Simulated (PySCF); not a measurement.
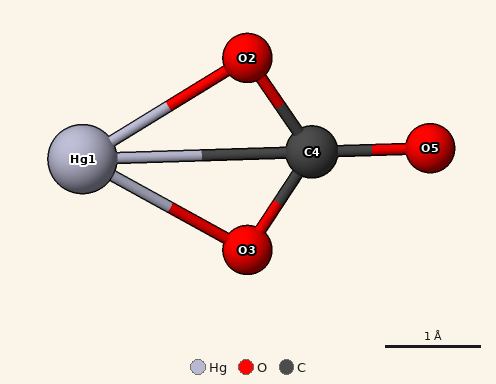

Starting structure of HgCO₃. Style: ball-and-stick. Shown at a tilt.

All numbers below come from RKS PBE0, Hg def2-SVP with ECP60, O def2-SVP, C def2-SVP; non-relativistic Hamiltonian with scalar-relativistic core potentials; density fitting (PySCF).

Input file:
```
mol = gto.M(atom='''
Hg     0.00000     0.00000    -0.54782
O      1.10000    -0.00000     1.19388
O     -1.10000     0.00000     1.19388
C      0.00000     0.00000     1.87388
O      0.00000     0.00000     3.12388''',
    basis={'Hg': 'def2-SVP', 'O': 'def2-SVP', 'C': 'def2-SVP'},
    ecp={'Hg': 'def2-SVP'},
    charge=0, spin=0)
mf = dft.RKS(mol, xc='PBE0')
mf.grids.atom_grid = (50, 194)  # f atoms: at least (60, 302), unpruned
mf = mf.density_fit()  # Hg def2-universal-JKFIT, O def2-universal-JKFIT, C def2-universal-JKFIT
mf.conv_tol = 1e-08; mf.max_cycle = 55
mf.kernel(dm0)
# quasi-Newton relaxation in Cartesian coordinates to a largest gradient under 0.00045 Eh/bohr, steps kept in the point group
```

Launched with:
```bash
OMP_NUM_THREADS=2 python run.py
```

> Predict the outcome.

The atom that moves furthest after the best rigid fit is Hg1 (0.086 Å). Largest moves by element: Hg 0.086 Å, C 0.061 Å, O 0.030 Å. Some distances before and after: Hg1–C4 2.422 → 2.569 Å, Hg1–O2 2.060 → 2.153 Å, O2–C4 1.293 → 1.348 Å, C4–O5 1.250 → 1.206 Å. Among the angles between lasting bonds that change: O2–C4–O3 116.6° → 113.8°. Over 5 geometry steps the energy falls by 0.336 eV. Largest force component: 5.7 eV/Å at the start, 0.0038 eV/Å at the end. The run took 9.8 s on 2 threads of Arm Neoverse V2 (shared host), peak memory 0.58 GiB.

The structure at the end:

```xyz
5

Hg    0.0000    0.0000   -0.6342
O     1.1299    0.0000    1.1985
O    -1.1299    0.0000    1.1985
C     0.0000    0.0000    1.9344
O     0.0000    0.0000    3.1405
```

After the run, drawn alike:

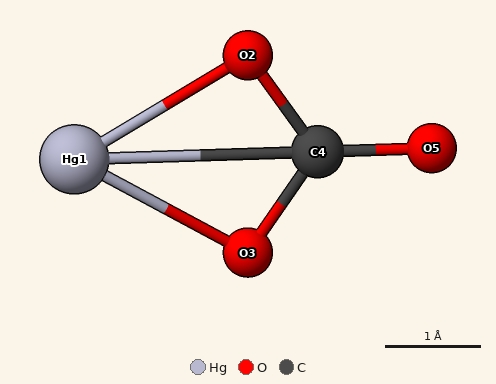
